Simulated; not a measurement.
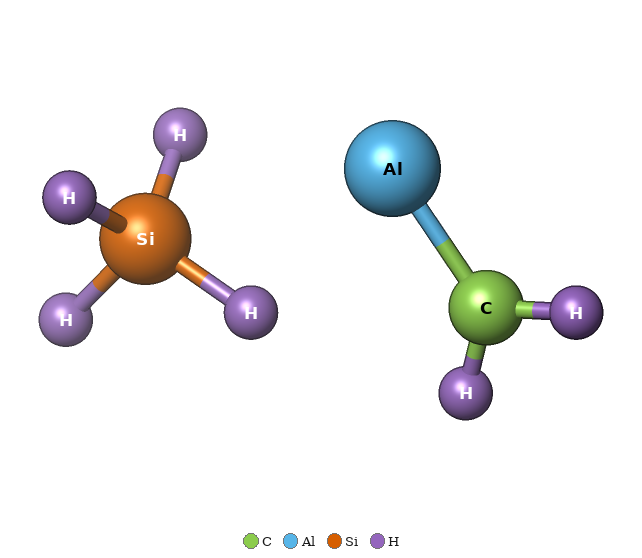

State: charge −1, singlet. Computed geometry: PBE0-D4/def2-TZVPD optimisation. No frequency run is at hand to confirm it as a minimum. Method: RKS PBE0-D4/def2-TZVPPD.

Give the HOMO energy (Kohn–Sham orbital) at this level.

−0.02 eV.

Give the dispersion correction at this level.

−18.6 kJ/mol.

The PBE0-D4/def2-TZVPPD run behind this (9 atoms in its input) took 5.5 s (wall time) on 2 threads of Arm Neoverse V1. The host was shared with other jobs. The program was a development build.
